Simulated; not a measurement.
```sh
dft run in.yaml --threads 4 --pin off --events-out ev --progress --plain --max-ram 9574MiB
```

```yaml
crystal:
  periodic: [false, false, false]
  atoms:
    - {symbol: H, position_ang: [-0.131308, -1.997227, -2.232799]}
    - {symbol: Si, position_ang: [0.489345, 0.566656, 0.207392]}
    - {symbol: O, position_ang: [0.977920, -0.866768, 0.814578]}
    - {symbol: C, position_ang: [-1.332920, 0.523162, -0.149796]}
    - {symbol: N, position_ang: [-2.467806, 0.496209, -0.345817]}
    - {symbol: H, position_ang: [0.676607, 1.696898, 1.144933]}
    - {symbol: H, position_ang: [1.196841, 0.769974, -1.068713]}
    - {symbol: H, position_ang: [0.591321, -1.188903, 1.630221]}
basis:
  gaussian: {orbitals: 6-31G}
magnetization: {spin_polarized: true, initial_magnetization: 1}
hamiltonian: {xc: {name: B3LYP}, dispersion: d4}
```

Describe the molecule in this file.

The species is CH4NOSi. Judged by distances it falls into 2 fragments: H, CH3NOSi. The point group is C1. It is an open-shell species. Coordination: 1 Si tetrahedral; 1 O bent; 1 C linear.

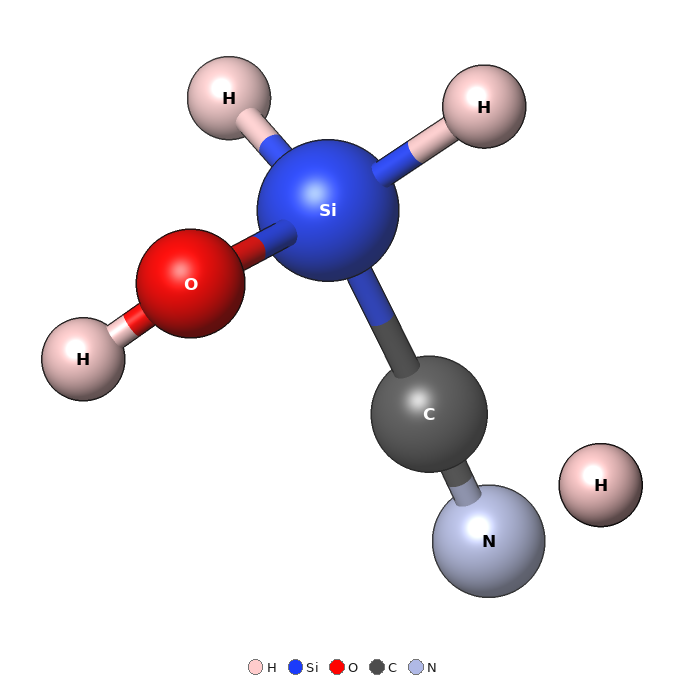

Timing: the B3LYP-D4/6-31G run behind this (8 atoms in its input) needed 0.8 s on 4 threads of Arm Neoverse V1. The host was shared, and the program was a development build.
